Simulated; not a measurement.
# Si2NO2: the cost of one run

Method: DFT PBE+D3(BJ), scalar-relativistic, plane waves, PAW.

5 further runs of the same task are left out: 1 that didn't finish, 4 set aside as unsound or not needed.

## (1) The structure to begin with

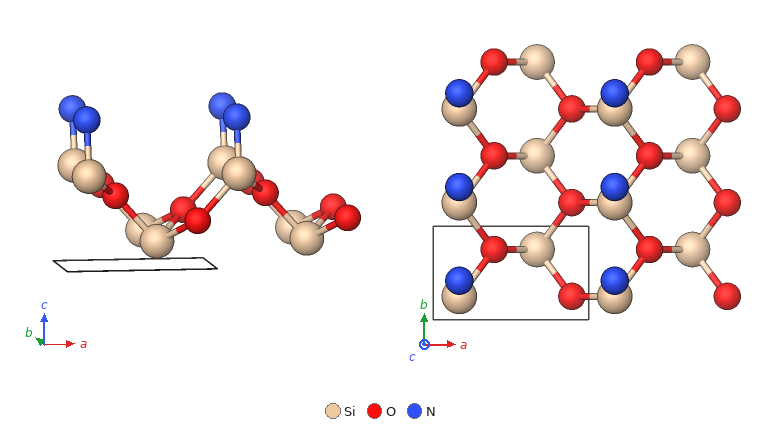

The starting structure, seen from the side (left, normal up) and from above (right) (silicon light orange, oxygen red, nitrogen blue; 2×3 surface cells (two deep in side views), with atoms on the cell's edges repeated; the outline under the slab is one cell, and the vacuum is left out).

As a file:

```xyz
5
Lattice="4.4348 0.0000 0.0000 0.0000 2.6747 0.0000 0.0000 0.0000 17.6072" Properties=species:S:1:pos:R:3 pbc="T T T"
Si    0.7450    0.6687    6.1072
Si    2.9624    2.0061    4.0000
O     1.7385    2.0061    5.3611
O     3.9559    0.6687    4.7461
N     0.7450    1.1145    7.7164
```

This is the geometry of the first run shown, built on a cell relaxed beforehand with the same method.

## (2) Plan of the line

Atoms count from 1 in the order of the input.

N is moved over the surface cell; relaxed at each place: the height of the adsorbate's atoms; substrate rigid; the origin of the map has the adsorbate above Si1.

- position of N5 along the first surface vector, from above Si1: 6 values from 0.000 to 0.833, periodic
- position of N5 along the second surface vector, from above Si1: 6 values from 0.000 to 0.833, periodic

Relaxed at each point: the height of the adsorbate's atoms; substrate rigid. Points are written as (first, second).

The two vectors of the plane (Å): (4.435, 0.000, 0.000); (0.000, 2.675, 0.000).

## (3) The run at (0/6, 1/6) of the map's two axes

Contents of input.yaml:

```yaml
crystal:
  lattice:
    - [4.434821869, 0.0, 0.0]
    - [0.0, 2.6747403133, 0.0]
    - [0.0, 0.0, 17.6071914814]
  atoms:
    - { symbol: Si, position: [0.1679831653, 0.25, 0.3468577875] }
    - { symbol: Si, position: [0.6679831653, 0.75, 0.2271799] }
    - { symbol: O, position: [0.3920168347, 0.75, 0.3044830721] }
    - { symbol: O, position: [0.8920168347, 0.25, 0.2695546154] }
    - { symbol: "N", position: [0.1679831653, 0.4166666667, 0.438253551], spin: 3.0 }
basis:
  ecutwfc: 420
kpoints:
  mp_grid: { grid: [6, 10, 1] }
hamiltonian:
  xc: pbe
  pseudopotentials: { kind: paw, paw: { folder: soft_1 } }
  dispersion: d3bj
scf:
  occupations: { method: gaussian, width: 0.05 }
output:
  forces: true
  eigenvalues: true
  populations: true
magnetization:
  spin_polarized: true
relax:
  adjacent_minimum: "off"
  f_tol: 0.025
  max_steps: 16
  constraints: [{ sites: [0, 1, 2, 3] }, { sites: [4], fix: xy }]
efield:
  axis: 3
  dipole_correction: true
  ramp_width: 0.04
```

The run is started by

```sh
$ dft run input.yaml --threads 1 --pin off --max-ram 3072MiB --backend cpu --events-out ev --progress --plain --runs-dir out
```

What time and memory should one allow on 1 thread of Arm Neoverse V2, shared host?

About 1.9 min, with a peak of 0.5 GiB.
